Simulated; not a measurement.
# La4C3: from a guess to a relaxed structure, part 2 of 2

Where does this trial cell of La4C3 go when cell and atoms are let free?

DFT PBE, scalar-relativistic, plane waves, PAW. Earlier steps stand in the parts before.

## (4) Full relaxation

The end of the coarse run is made exact in the group found at a tolerance of 0.06 Å and reduced to its primitive cell.

input.yaml

```yaml
crystal:
  lattice:
    - [5.6370819589, 0.0, 0.0]
    - [0.0, 5.6370819589, 0.0]
    - [0.0, 0.0, 5.6370819589]
  atoms:
    - { symbol: La, position: [0.5, 0.0, 0.0] }
    - { symbol: La, position: [0.0, 0.5, 0.0] }
    - { symbol: La, position: [0.0, 0.0, 0.5] }
    - { symbol: La, position: [0.0, 0.0, 0.0] }
    - { symbol: C, position: [0.0, 0.5, 0.5] }
    - { symbol: C, position: [0.5, 0.0, 0.5] }
    - { symbol: C, position: [0.5, 0.5, 0.0] }
basis:
  ecutwfc: 420
kpoints:
  mp_grid: { grid: [8, 8, 8] }
hamiltonian:
  xc: pbe
scf:
  occupations: { method: gaussian, width: 0.1 }
output:
  forces: true
  stress: true
  eigenvalues: true
  write_density: true
  write_potential: true
  elf: true
  volumetric_format: npy
relax:
  adjacent_minimum: "off"
  f_tol: 0.01
  max_steps: 80
  cell: { stress_tol: 0.05 }
```

The run is started by

```sh
$ dft run input.yaml --threads 1 --pin off --max-ram 2048MiB --backend cpu --events-out ev --progress --plain --runs-dir out
```

The log of the run:

```text
Warning: RAYON_NUM_THREADS=1 ignored (pool sized by the plan → 1); use --threads N
Engine: dft, aarch64-unknown-linux-gnu
Pseudopotentials: kind: paw
Pseudopotential: La, paw, valence charge 11, recommended cutoff 420 eV (normal), La.paw
Pseudopotential: C, paw, valence charge 4, recommended cutoff 420 eV (normal), C.paw
Functional definition: PBE
  parameter kappa = 0.804
  parameter beta = 0.06672455060314922
  exchange = pbe_x(kappa = kappa, mu = beta*pi^2/3)
  correlation = pbe_c(beta = beta)
Crystal: 7 atoms, lattice volume = 179.128 Å³
Basis set: ecut = 420 eV, 3431 PW (Γ), exchange–correlation on 80×80×80 points (8 copies of the dense FFT grid, shifted against one another)
Bands: 35, of which v1, the nominal top of the filled ones, is band 28 counted from 1 (27 counted from 0)
Symmetry: 48 space group operations
Space group: Pm-3m (ITA 221), of the structure as read, at distance tolerance 5.6e-5 Å
k-points: 35 of 512
Non-local potential: La, projectors of the file, l = 0: 3, l = 1: 2, l = 2: 2, l = 3: 3
Non-local potential: C, projectors of the file, l = 0: 2, l = 1: 2, l = 2: 1
PAW form: soft (Blöchl's): semilocal exchange-correlation on the pseudo side does not see the compensation charge
PAW one-centre angular grid: La, 590 points (default); XC on 64 Gauss nodes
PAW one-centre angular grid: C, 110 points (default); XC on 64 Gauss nodes
Initial density: superposition of atomic densities (neutral atoms: chi_scale 0, normalization atom), corrected by the library's trained network
Initial wavefunctions: pseudopotential atomic-orbital guess
Functional: x = pbe(κ = 0.804, μ = 0.2195149727645171), c = pbe(β = 0.06672455060314922)
SCF iter   1: F=—  HF=-25740.239372 eV  |F-HF|=—  |Δ(HF+E_count)|=         —  Δρ=1.71e-2  dr2=1.89e0  ethr=1.77e-3  ⟨swp⟩=4.4  Hψ=5845  notcnv=0
preconditioner: auto → LDOS  [metal: Δε(μ)=0.006 eV  Ē_g=10.158 eV  σ=0.100 eV  W_gap=0.03  n_scr=32 (ndim 8)  ℏωp=19.2 eV  f_vac=0.028  D(μ)=12.38/eV (n_scr^D=146)  β→1.0]
SCF iter   2: F=—  HF=-25740.052008 eV  |F-HF|=—  |Δ(HF+E_count)|=   1.87e-1  Δρ=7.26e-3  dr2=7.94e-2  ethr=1.77e-3  ⟨swp⟩=4.2  Hψ=2416  notcnv=0  defer=17
SCF iter   3: F=—  HF=-25740.054161 eV  |F-HF|=—  |Δ(HF+E_count)|=   2.15e-3  Δρ=3.35e-3  dr2=5.55e-2  ethr=1.42e-4  ⟨swp⟩=3.4  Hψ=2409  notcnv=0  defer=18
SCF iter   4: F=—  HF=-25740.046737 eV  |F-HF|=—  |Δ(HF+E_count)|=   7.42e-3  Δρ=1.80e-3  dr2=6.92e-3  ethr=9.91e-5  ⟨swp⟩=2.9  Hψ=1988  notcnv=0  defer=20
SCF iter   5: F=—  HF=-25740.045820 eV  |F-HF|=—  |Δ(HF+E_count)|=   9.17e-4  Δρ=6.95e-4  dr2=1.32e-3  ethr=1.24e-5  ⟨swp⟩=2.3  Hψ=2109  notcnv=0  defer=19
SCF iter   6: F=—  HF=-25740.045614 eV  |F-HF|=—  |Δ(HF+E_count)|=   2.06e-4  Δρ=1.20e-4  dr2=6.20e-5  ethr=2.36e-6  ⟨swp⟩=2.4  Hψ=2031  notcnv=0  defer=19
SCF iter   7: F=—  HF=-25740.045686 eV  |F-HF|=—  |Δ(HF+E_count)|=   7.11e-5  Δρ=1.93e-5  dr2=5.12e-7  ethr=1.11e-7  ⟨swp⟩=2.0  Hψ=2071  notcnv=0  defer=19
SCF iter   8: F=-25740.045686 eV  HF=-25740.045686 eV  |F-HF|=2.07e-8  |Δ(HF+E_count)|=   3.65e-7  Δρ=4.64e-6  dr2=5.48e-8  ethr=1.79e-10  ⟨swp⟩=16.1  Hψ=11375  notcnv=0
SCF 1 converged in 8 iterations: F = -25740.045686 eV  dr2 = 5.48e-8
  Residual-converged pass: ⟨swp⟩=1.0  Hψ=1365  notcnv=0  max |occ|·‖R‖ = 7.1e-9 eV (tolerance 1.0e-8 eV)  dr2=5.48e-8  dr2_onsite=6.18e-10  max |Δocc| = 2.1e-10
relax step   1: F+E_penalty+E_count = -25740.04568590 eV  Δ(F+E_penalty+E_count) = +0.000e0 eV  max|allowed force component| = 4.508e-30 eV/Å  Δτ_max = 0.0000 Å  P = +0.810 GPa  Ω = 179.128 Å³  (8 SCF iters, dr2 threshold 1.00e-7 eV, accepted)
Crystal: 7 atoms, lattice volume = 186.049 Å³
Basis set: ecut = 420 eV, 3743 PW (Γ), exchange–correlation on 80×80×80 points (8 copies of the dense FFT grid, shifted against one another)
Initial density: handed on by an earlier stage of this run
Initial wavefunctions: those handed on with the density
iter 1 solved again at ethr=9.59e-4 eV; its pass at ethr=3.10e-3 eV (dr2=5.37e-1 eV) is discarded
SCF iter   1: F=—  HF=-25740.072023 eV  |F-HF|=—  |Δ(HF+E_count)|=         —  Δρ=7.89e-3  dr2=5.29e-1  ethr=9.59e-4  ⟨swp⟩=1.2  Hψ=7118  notcnv=0
preconditioner: auto → LDOS  [metal: Δε(μ)=0.006 eV  Ē_g=10.118 eV  σ=0.100 eV  W_gap=0.03  n_scr=32 (ndim 8)  ℏωp=18.9 eV  f_vac=0.041  D(μ)=13.43/eV (n_scr^D=146)  β→1.0]
SCF iter   2: F=—  HF=-25740.035397 eV  |F-HF|=—  |Δ(HF+E_count)|=   3.66e-2  Δρ=1.96e-3  dr2=7.47e-3  ethr=9.44e-4  ⟨swp⟩=2.4  Hψ=1386  notcnv=0
SCF iter   3: F=—  HF=-25740.035890 eV  |F-HF|=—  |Δ(HF+E_count)|=   4.93e-4  Δρ=8.83e-4  dr2=5.18e-3  ethr=1.33e-5  ⟨swp⟩=2.0  Hψ=2441  notcnv=0
SCF iter   4: F=—  HF=-25740.035495 eV  |F-HF|=—  |Δ(HF+E_count)|=   3.95e-4  Δρ=1.85e-4  dr2=9.45e-5  ethr=9.26e-6  ⟨swp⟩=1.0  Hψ=1225  notcnv=0
SCF iter   5: F=—  HF=-25740.035617 eV  |F-HF|=—  |Δ(HF+E_count)|=   1.22e-4  Δρ=9.14e-5  dr2=3.12e-5  ethr=1.69e-7  ⟨swp⟩=2.3  Hψ=1755  notcnv=0
SCF iter   6: F=—  HF=-25740.035612 eV  |F-HF|=—  |Δ(HF+E_count)|=   5.25e-6  Δρ=4.31e-5  dr2=6.32e-6  ethr=5.58e-8  ⟨swp⟩=2.0  Hψ=2009  notcnv=0
SCF iter   7: F=-25740.035611 eV  HF=-25740.035611 eV  |F-HF|=2.11e-7  |Δ(HF+E_count)|=   5.61e-7  Δρ=1.10e-5  dr2=3.55e-7  ethr=1.25e-9  ⟨swp⟩=12.1  Hψ=11420  notcnv=0
SCF 2 converged in 7 iterations: F = -25740.035611 eV  dr2 = 3.55e-7
relax step   2: F+E_penalty+E_count = -25740.03561100 eV  Δ(F+E_penalty+E_count) = +1.007e-2 eV  max|allowed force component| = 2.282e-30 eV/Å  Δτ_max = 0.0000 Å  P = -1.049 GPa  Ω = 186.049 Å³  energy of the carried Pulay correction = -3.699e-3 eV  (7 SCF iters, dr2 threshold 7.00e-7 eV, rejected (line search))
Crystal: 7 atoms, lattice volume = 182.079 Å³
Basis set: ecut = 420 eV, 3575 PW (Γ), exchange–correlation on 80×80×80 points (8 copies of the dense FFT grid, shifted against one another)
iter 1 solved again at ethr=2.54e-4 eV; its pass at ethr=3.10e-3 eV (dr2=1.42e-1 eV) is discarded
SCF iter   1: F=—  HF=-25740.062175 eV  |F-HF|=—  |Δ(HF+E_count)|=         —  Δρ=4.09e-3  dr2=1.39e-1  ethr=2.54e-4  ⟨swp⟩=1.1  Hψ=6546  notcnv=0
preconditioner: auto → LDOS  [metal: Δε(μ)=0.012 eV  Ē_g=10.126 eV  σ=0.100 eV  W_gap=0.07  n_scr=32 (ndim 8)  ℏωp=19.1 eV  f_vac=0.031  D(μ)=12.11/eV (n_scr^D=122)  β→1.0]
SCF iter   2: F=—  HF=-25740.051098 eV  |F-HF|=—  |Δ(HF+E_count)|=   1.11e-2  Δρ=1.20e-3  dr2=1.76e-3  ethr=2.48e-4  ⟨swp⟩=2.0  Hψ=1317  notcnv=0
SCF iter   3: F=—  HF=-25740.051263 eV  |F-HF|=—  |Δ(HF+E_count)|=   1.65e-4  Δρ=5.30e-4  dr2=1.90e-3  ethr=3.14e-6  ⟨swp⟩=2.0  Hψ=2450  notcnv=0
SCF iter   4: F=—  HF=-25740.051121 eV  |F-HF|=—  |Δ(HF+E_count)|=   1.42e-4  Δρ=1.59e-4  dr2=4.98e-5  ethr=3.14e-6  ⟨swp⟩=1.9  Hψ=1373  notcnv=0
SCF iter   5: F=—  HF=-25740.051222 eV  |F-HF|=—  |Δ(HF+E_count)|=   1.01e-4  Δρ=7.29e-5  dr2=1.84e-5  ethr=8.89e-8  ⟨swp⟩=2.1  Hψ=1585  notcnv=0
SCF iter   6: F=—  HF=-25740.051220 eV  |F-HF|=—  |Δ(HF+E_count)|=   2.45e-6  Δρ=2.28e-5  dr2=1.28e-6  ethr=3.29e-8  ⟨swp⟩=2.0  Hψ=1965  notcnv=0
SCF iter   7: F=—  HF=-25740.051218 eV  |F-HF|=—  |Δ(HF+E_count)|=   2.30e-6  Δρ=6.11e-6  dr2=9.33e-8  ethr=2.29e-9  ⟨swp⟩=2.4  Hψ=2186  notcnv=0
SCF iter   8: F=—  HF=-25740.051218 eV  |F-HF|=—  |Δ(HF+E_count)|=   1.38e-8  Δρ=1.79e-6  dr2=8.60e-9  ethr=1.67e-10  ⟨swp⟩=2.1  Hψ=2047  notcnv=0
SCF iter   9: F=—  HF=-25740.051218 eV  |F-HF|=—  |Δ(HF+E_count)|=  2.33e-10  Δρ=3.67e-7  dr2=1.21e-10  ethr=1.53e-11  ⟨swp⟩=2.5  Hψ=2047  notcnv=0
SCF iter  10: F=-25740.051218 eV  HF=-25740.051218 eV  |F-HF|=7.28e-12  |Δ(HF+E_count)|=  1.46e-10  Δρ=6.73e-8  dr2=9.37e-12  ethr=1.00e-12  ⟨swp⟩=8.0  Hψ=7329  notcnv=0
SCF 3 converged in 10 iterations: F = -25740.051218 eV  dr2 = 9.37e-12
relax step   3: F+E_penalty+E_count = -25740.05121752 eV  Δ(F+E_penalty+E_count) = -5.532e-3 eV  max|allowed force component| = 6.564e-30 eV/Å  Δτ_max = 0.0000 Å  P = -0.024 GPa  Ω = 182.079 Å³  energy of the carried Pulay correction = -1.595e-3 eV  (10 SCF iters, accepted)
Initial wavefunctions: pseudopotential atomic-orbital guess (no wavefunctions were taken with the density)
iter 1 solved again at ethr=1.53e-7 eV; its pass at ethr=3.10e-3 eV (dr2=8.59e-5 eV) is discarded
SCF iter   1: F=—  HF=-25740.052776 eV  |F-HF|=—  |Δ(HF+E_count)|=         —  Δρ=3.82e-5  dr2=1.64e-6  ethr=1.53e-7  ⟨swp⟩=3.9  Hψ=9661  notcnv=0
preconditioner: auto → LDOS  [metal: Δε(μ)=0.003 eV  Ē_g=10.141 eV  σ=0.100 eV  W_gap=0.02  n_scr=32 (ndim 8)  ℏωp=19.1 eV  f_vac=0.032  D(μ)=12.90/eV (n_scr^D=146)  β→1.0]
SCF iter   2: F=—  HF=-25740.052873 eV  |F-HF|=—  |Δ(HF+E_count)|=   9.72e-5  Δρ=4.81e-6  dr2=4.35e-8  ethr=2.94e-9  ⟨swp⟩=2.0  Hψ=2200  notcnv=0
SCF iter   3: F=—  HF=-25740.052873 eV  |F-HF|=—  |Δ(HF+E_count)|=   3.76e-9  Δρ=1.27e-6  dr2=3.03e-9  ethr=7.76e-11  ⟨swp⟩=2.5  Hψ=1958  notcnv=0
SCF iter   4: F=—  HF=-25740.052873 eV  |F-HF|=—  |Δ(HF+E_count)|=  3.09e-10  Δρ=5.68e-7  dr2=1.20e-9  ethr=5.40e-12  ⟨swp⟩=2.1  Hψ=2127  notcnv=0
SCF iter   5: F=—  HF=-25740.052873 eV  |F-HF|=—  |Δ(HF+E_count)|=  8.37e-11  Δρ=3.01e-7  dr2=2.39e-10  ethr=2.14e-12  ⟨swp⟩=2.1  Hψ=1588  notcnv=0
SCF iter   6: F=-25740.052873 eV  HF=-25740.052873 eV  |F-HF|=2.91e-11  |Δ(HF+E_count)|=  3.64e-12  Δρ=8.55e-8  dr2=2.78e-11  ethr=1.00e-12  ⟨swp⟩=7.9  Hψ=6894  notcnv=0
SCF 4 converged in 6 iterations: F = -25740.052873 eV  dr2 = 2.78e-11
relax step   4: F+E_penalty+E_count = -25740.05287325 eV  Δ(F+E_penalty+E_count) = -1.656e-3 eV  max|allowed force component| = 8.537e-30 eV/Å  Δτ_max = 0.0000 Å  P = -0.012 GPa  Ω = 182.079 Å³  stress off target by 1.18e-2 GPa  SCF on the basis re-selected at this cell (its energy is not comparable with the rows above)  (6 SCF iters)
basis re-selected at this cell: Δ(F+E_penalty+E_count) = -1.656e-3 eV, ΔP = +0.012 GPa vs the last step (what re-selecting the basis moved, of the pressure what is left beyond the Pulay correction that the steps carried, after the strain that the cell walked since its last selection, with what the two solves' SCF thresholds leave and, on support functions, any second-order correction that the steps lacked; it is no measure of the basis error at this ecutwfc). This SCF's stress stands 1.18e-2 GPa from its target on what of the cell is left free (relax.cell.stress_tol is 5.00e-2 GPa) and its largest allowed force component is 8.54e-30 eV/Å (relax.f_tol is 1.00e-2 eV/Å): within both
SCF converged after 6 iterations
Free energy (F): -25740.052873 eV
Harris-Foulkes:  -25740.052873 eV  (|F-HF|=2.91e-11)
Internal energy: -25739.988366 eV  (E = F + TS)
E sigma→0 (E₀):  -25740.020620 eV
Entropy (-TS):   -0.064507 eV (-9.215 meV/atom)
Fermi energy:    8.686823 eV
--- Per-component energies (eV) ---
  E_band       = -221.403486
  E_kinetic    = 1022.550141
  E_local      = -2177.617035  (includes V_loc(G=0)·N_el)
  E_nonlocal   = 464.829744
  E_hartree    = 749.482437
  E_xc         = -697.417820
  E_vxc        = -763.685316  (∫ρ·V_xc dr)
  E_paw        = -21959.036916  (= ΣΔE_a)
  E_vpaw       = -266.445884  (= ΣTr[D̂ρ^β])
  E_aug_tail   = 0.000008  (compensation charges beyond the density's cutoff)
  E_ewald      = -3142.778925
  E_smearing   = -0.064507  (= −TS)
  E_closure    = -0.000000  (closes the sum)
  Σ components = -25740.052873   (vs F -25740.052873, Δ=0.00e0)
--- Forces (eV/Å), atoms counted from 1 ---
  atom   1  La     0.00000000    -0.00000000    -0.00000000
  atom   2  La     0.00000000    -0.00000000    -0.00000000
  atom   3  La     0.00000000    -0.00000000     0.00000000
  atom   4  La    -0.00000000     0.00000000    -0.00000000
  atom   5  C     -0.00000000    -0.00000000     0.00000000
  atom   6  C     -0.00000000    -0.00000000    -0.00000000
  atom   7  C      0.00000000    -0.00000000     0.00000000
  max |Σ_I F_I| component: 1.31e-29 eV/Å
--- Stress (GPa, compression-positive) ---
       -0.011800      -0.000000       0.000000
       -0.000000      -0.011800       0.000000
        0.000000       0.000000      -0.011800
  P = ⅓ Tr σ = -0.0118 GPa (-0.118 kbar)
--- Band table (eV; the first three rows and the last of 35) ---
  k-point 0: bands = ["-24.4743", "-23.2141", "-23.2141", "-22.6097", "-10.1363", "-10.1363", "-10.1363", "-6.8527", "-6.8527", "-6.8527", "-6.8405", "-6.8405", "-6.8405", "-4.7998", "-4.7998", "-4.7998", "-0.0687", "0.2444", "0.2444", "6.5800", "6.5800", "6.5800", "8.0020", "8.0020", "8.3775", "8.3775", "8.3775", "8.9029", "8.9029", "8.9029", "9.1178", "9.1178", "9.1178", "9.2928", "10.3678"]
  k-point 1: bands = ["-24.4569", "-23.2203", "-23.2141", "-22.6332", "-10.1319", "-10.1319", "-9.9794", "-6.8687", "-6.8581", "-6.8581", "-6.8498", "-6.8437", "-6.8437", "-5.0659", "-4.8030", "-4.8030", "-0.0180", "0.2604", "0.3066", "6.5895", "6.6731", "6.6731", "8.0033", "8.1050", "8.3056", "8.3886", "8.3886", "8.6589", "8.9064", "8.9064", "8.9530", "9.0694", "9.0694", "9.5251", "10.3319"]
  k-point 2: bands = ["-24.4125", "-23.2382", "-23.2139", "-22.6890", "-10.1212", "-10.1212", "-9.5276", "-6.9225", "-6.8777", "-6.8777", "-6.8721", "-6.8453", "-6.8453", "-5.7462", "-4.8107", "-4.8107", "0.0794", "0.3308", "0.4632", "6.6127", "6.9075", "6.9075", "7.7113", "7.9999", "8.1282", "8.4422", "8.4422", "8.5490", "8.7930", "8.9204", "8.9204", "8.9711", "8.9711", "10.0592", "10.1662"]
  k-point 34: bands = ["-23.9387", "-23.2727", "-23.2727", "-23.2727", "-7.9994", "-7.9994", "-7.9994", "-7.6612", "-7.6612", "-7.5326", "-7.3001", "-7.3001", "-7.3001", "-6.5911", "-6.5911", "-6.5911", "1.0579", "1.0579", "1.0579", "6.5779", "6.6601", "6.6601", "6.6601", "7.0288", "7.0288", "7.0288", "9.1175", "9.1175", "9.1175", "9.3629", "9.3629", "10.4812", "10.4812", "10.4812", "10.4972"]
--- Relaxed structure (3 steps of the walk, 2 accepted, 1 SCFs on fresh bases) ---
  F+E_penalty+E_count = -25740.05287325 eV   max|allowed force component| = 8.537e-30 eV/Å   (the final SCF, on the basis selected at the relaxed cell)
  cell:  # Å, volume = 182.0792 Å³
    - [5.667872917296075, 0.0, -3.851859888774472e-34]
    - [0.0, 5.667872917296075, 0.0]
    - [-1.2839532962581572e-34, 0.0, 5.667872917296075]
  atoms:
    - { symbol: La, position: [0.49999999999999994, 1.479677313273509e-48, 1.66780517909753e-48] }
    - { symbol: La, position: [-5.576533874399536e-47, 0.49999999999999994, 4.254072275661338e-48] }
    - { symbol: La, position: [-4.410997239300655e-47, 1.183741850618807e-47, 0.49999999999999994] }
    - { symbol: La, position: [-1.6193218597136963e-46, -7.583346230526733e-48, -2.2195159699102636e-48] }
    - { symbol: C, position: [3.793989505975872e-48, 0.49999999999999994, 0.49999999999999994] }
    - { symbol: C, position: [0.49999999999999994, -2.959354626547018e-47, 0.49999999999999994] }
    - { symbol: C, position: [0.49999999999999994, 0.49999999999999994, -2.810679369132953e-47] }
```

Run time: 84 s. Hardware: 1 thread of Arm Neoverse V2, shared host; peak memory 0.6 GiB.

Step by step:

```
step  E - E(step 1) (eV/cell)  largest force component (eV/Å)  pressure (GPa)  volume (Å³)
   1                   0.0000                          0.0000            0.81       179.13
   2                   0.0101                          0.0000           -1.05       186.05
   3                  -0.0055                          0.0000           -0.02       182.08
   4                  -0.0072                          0.0000           -0.01       182.08
```

Step 1 is the start. Step 4 repeats the geometry before it on a plane-wave basis chosen anew for that cell, so its energy need not be comparable with the rows above. Step 2 was tried and not accepted.

|  | before | after | change |
| --- | --- | --- | --- |
| a (Å) | 5.637 | 5.668 | +0.5 % |
| b (Å) | 5.637 | 5.668 | +0.5 % |
| c (Å) | 5.637 | 5.668 | +0.5 % |
| volume (Å³/atom) | 25.59 | 26.01 | +1.6 % |
| shortest distance (Å) | 2.819 | 2.834 | +0.5 % |
| space group (0.01 Å) | Pm-3m | Pm-3m | same |

Forces and stress were held to the start's 48 operations: a distortion of lower symmetry was not tested.

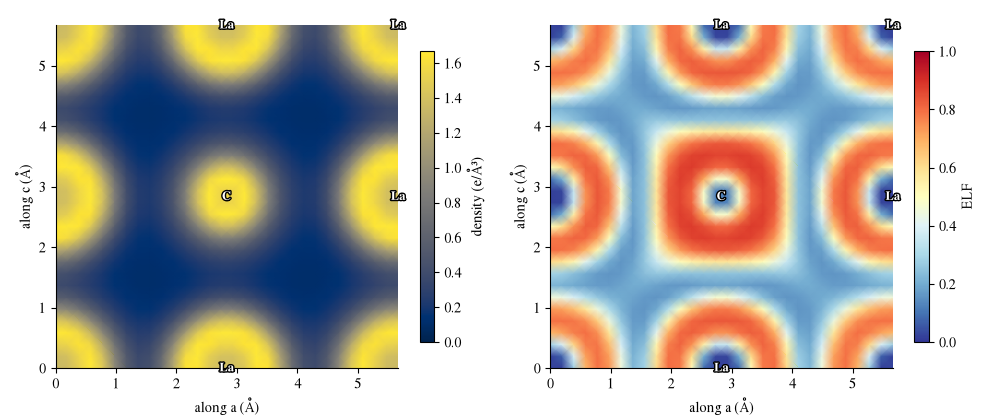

Density (left) and ELF (right) in a lattice plane of the grid's cell (edges 5.67 and 5.67 Å, at 0.000 of the third edge), which holds La and C. Only atoms in the plane are labelled. Both are smooth fields of the valence electrons: close to the nuclei they are not physical.

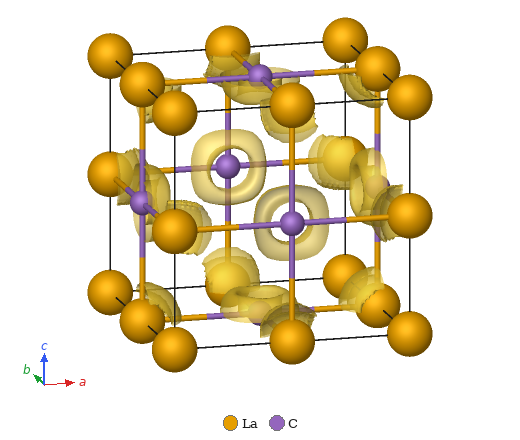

Surface of ELF = 0.82, drawn in one cell.

The highest ELF values outside the cores: 0.88 beside C, off the lines to its neighbours, 0.7 Å from C.

## (5) Outcome

What follows sums up all 2 parts. Changes of volume or cell count from the first structure of part 1.

| quantity | value |
| --- | --- |
| symmetry at the end (tolerance 0.05 Å) | space group Pm-3m (No. 221) |
| conventional cell | a = 5.668 Å, b = 5.668 Å, c = 5.668 Å, α = 90.00°, β = 90.00°, γ = 90.00° |
| volume | 26.01 Å³/atom |
| energy over the elements | +1.88 eV/atom |
| gap on the mesh | none (metal) |

What this shows: The space group Pm-3m (No. 221) is kept, and the volume per atom grows by 12.5 % from the first guess. With a positive formation energy it can't be a ground state. No finished test with a distortion of lower symmetry is shown, so the end may be a saddle point. The runs treat La without spin-orbit coupling.
